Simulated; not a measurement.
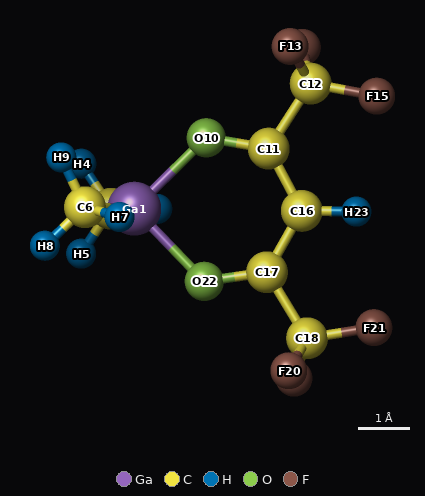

Fig. 1: The input geometry of the first run (ball-and-stick view, seen at a tilt; atoms are numbered from 1 in the order of the input). Sticks mark near contacts.

# What a change does: single-point calculation on C$_{7}$H$_{7}$F$_{6}$GaO$_{2}$

System: C$_{7}$H$_{7}$F$_{6}$GaO$_{2}$ (GaMe2(hfac)), multiplicity 3.
Method of the first run: UKS PBE0-D4/def2-TZVP.

The geometry comes from this level: PBE-D4/def2-SVP. Text and figures count atoms from 1; the logs count them from 0 in places.

The input, the first run:
```yaml
crystal:
  periodic: [false, false, false]
  atoms:
    - {symbol: Ga, position_ang: [1.327145, -0.052667, 1.044308]}
    - {symbol: C, position_ang: [0.729274, -0.022808, 2.916494]}
    - {symbol: H, position_ang: [-0.375982, 0.033306, 2.965818]}
    - {symbol: H, position_ang: [1.148387, 0.853401, 3.450241]}
    - {symbol: H, position_ang: [1.057182, -0.938355, 3.448128]}
    - {symbol: C, position_ang: [3.050644, -0.116169, 0.102945]}
    - {symbol: H, position_ang: [2.891872, -0.302677, -0.978046]}
    - {symbol: H, position_ang: [3.698097, -0.920288, 0.507394]}
    - {symbol: H, position_ang: [3.586979, 0.848083, 0.216348]}
    - {symbol: O, position_ang: [0.280460, 1.418826, 0.134298]}
    - {symbol: C, position_ang: [-0.727895, 1.258552, -0.622328]}
    - {symbol: C, position_ang: [-1.326544, 2.588770, -1.130076]}
    - {symbol: F, position_ang: [-0.393098, 3.280657, -1.810026]}
    - {symbol: F, position_ang: [-1.730388, 3.334563, -0.083978]}
    - {symbol: F, position_ang: [-2.385996, 2.396639, -1.944484]}
    - {symbol: C, position_ang: [-1.320329, 0.047584, -1.026120]}
    - {symbol: C, position_ang: [-0.824165, -1.204721, -0.618408]}
    - {symbol: C, position_ang: [-1.513038, -2.485377, -1.139101]}
    - {symbol: F, position_ang: [-1.879696, -3.264158, -0.104597]}
    - {symbol: F, position_ang: [-0.653204, -3.179728, -1.910871]}
    - {symbol: F, position_ang: [-2.612704, -2.212990, -1.874159]}
    - {symbol: O, position_ang: [0.164017, -1.440868, 0.144971]}
    - {symbol: H, position_ang: [-2.191007, 0.080415, -1.688752]}
basis:
  gaussian: {orbitals: def2-TZVP, fitting: {mean_field: def2-universal-jkfit}}
magnetization: {spin_polarized: true, initial_magnetization: 2}
hamiltonian: {xc: pbe0, dispersion: d4}
scf: {omitted_lower_state_checks: [starts]}
output: {orbitals: {seedname: orbitals}}
```

Command:
```bash
dft run in.yaml --threads 2 --pin off --events-out ev --progress --plain --max-ram 32768MiB --backend cuda --devices 0, --max-vram 18GiB
```

Hardware: 2 CPU threads, shared host.

Output (the first run):
```
Functional definition: PBE0
  parameter a = 0.25
  parameter kappa = 0.804
  parameter beta = 0.06672455060314922
  exchange = (1 - a)*pbe_x(kappa = kappa, mu = beta*pi^2/3) + a*exact_x
  correlation = pbe_c(beta = beta)
these checks for a lower state are left out or cut short: starts
1533 factors; integrals over basis functions are off by at most 1.6e0 eV
mean field evaluation 1: about -80104.9594 eV, gradient 7.0e1 eV
mean field evaluation 2: about -80094.9389 eV, gradient 8.8e1 eV
mean field evaluation 4: about -80122.1193 eV, gradient 6.3e0 eV
mean field evaluation 8: about -80122.2639 eV, gradient 5.2e-1 eV
mean field evaluation 16: about -80122.2654 eV, gradient 1.4e-3 eV
mean field -80122.26541748 eV, -2944.4389452704 hartree, gradient 5.0e-5 eV, S^2 2.008141; 0 other end points of the search recorded, 0 dependent functions left out
reference -80122.26545526 eV, -2944.4389466585 hartree; 76, 74 occupied and 479, 481 virtual orbitals, 1533 factors
Total energy: -80122.86978238 eV, -2944.4611552709 hartree
Checks for a lower state left out: starts
```

The input of the second run differs as follows (lines with − go, lines with + come):
```diff
-magnetization: {spin_polarized: true, initial_magnetization: 2}
+total_charge: 1
+magnetization: {spin_polarized: true, initial_magnetization: 1}
```

How does the second run compare with the first run?

The total energies belong to different systems, so their difference says nothing on which is more stable or more accurate. The HOMO goes from −5.33 to −12.84 eV. The LUMO goes from −5.63 to −10.89 eV. Where the LUMO lies below the HOMO, the two belong to different spins, or the levels aren't filled from the bottom.

Output (the second run):
```
Functional definition: PBE0
  parameter a = 0.25
  parameter kappa = 0.804
  parameter beta = 0.06672455060314922
  exchange = (1 - a)*pbe_x(kappa = kappa, mu = beta*pi^2/3) + a*exact_x
  correlation = pbe_c(beta = beta)
these checks for a lower state are left out or cut short: starts
1533 factors; integrals over basis functions are off by at most 1.6e0 eV
mean field evaluation 1: about -80097.1483 eV, gradient 7.5e1 eV
mean field evaluation 2: about -80086.8966 eV, gradient 9.7e1 eV
mean field evaluation 4: about -80115.3793 eV, gradient 6.2e0 eV
mean field evaluation 8: about -80115.5178 eV, gradient 3.6e-1 eV
mean field evaluation 16: about -80115.5204 eV, gradient 3.2e-3 eV
mean field -80115.52044189 eV, -2944.1910719894 hartree, gradient 2.3e-5 eV, S^2 0.770013; 0 other end points of the search recorded, 0 dependent functions left out
reference -80115.52047933 eV, -2944.1910733651 hartree; 75, 74 occupied and 480, 481 virtual orbitals, 1533 factors
Total energy: -80116.09919542 eV, -2944.2123407893 hartree
Checks for a lower state left out: starts
```

The two runs side by side:

| quantity | the first run | the second run |
| --- | --- | --- |
| outcome | converged | converged |
| total energy (hartree) | −2944.461155 | −2944.212341 |
| HOMO (eV) | −5.33 | −12.84 |
| LUMO (eV) | −5.63 | −10.89 |
| ⟨S²⟩ | 2.008 | 0.770 |
| basis functions | 555 | 555 |
| wall time (shared host) | 7 s | 8.5 s |

Hardware used for the timed runs behind this: one NVIDIA H100 GPU, with 2 threads of AMD EPYC 7R13. The machines and some GPUs were shared, and the program was a development build.
